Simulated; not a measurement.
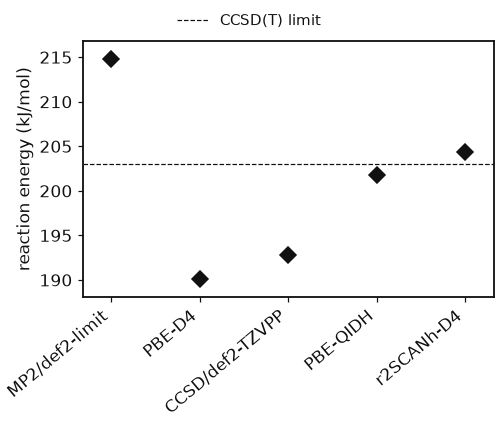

Electronic reaction energy of CH₃BrMg ([CH3][Mg][Br]) + H₂ ([H][H]) → CH₄Mg ([CH3][MgH]) + HBr (Br) (SMILES in brackets) at several levels (functionals in def2-TZVPP unless a basis is named), isolated molecules at PBE0-D4 triple-zeta geometries, minima by their frequencies, no zero-point or thermal terms. The line is frozen-core CCSD(T) at the basis limit (MP2 extrapolated from triple and quadruple zeta, plus CCSD(T) less MP2 in a smaller set). PBE-QIDH holds a correlation term that converges slowly with the basis, so part of the distance to the limit is basis error. No dispersion term is added to PBE-QIDH. The distance of CCSD/def2-TZVPP to the limit includes basis error. The limit lies 9.4 kJ/mol from CCSD(T)/def2-TZVPP, so the line itself is uncertain by a part of that.

What range do the values span, the line included?

From 190.1 kJ/mol (PBE-D4) to 214.8 kJ/mol (MP2/def2-limit).

What do zero-point energy and temperature add?

Zero-point change −1.1 kJ/mol; at 298.15 K and 1 bar the CCSD(T) limit plus thermal terms gives an enthalpy of reaction of 199.4 and a free energy of 194.1 kJ/mol (harmonic PBE0-D4 modes, ideal gas).

Note: no scalar relativity up to krypton; outer-core shells are correlated without core-valence functions, which makes the correlated values less sure.
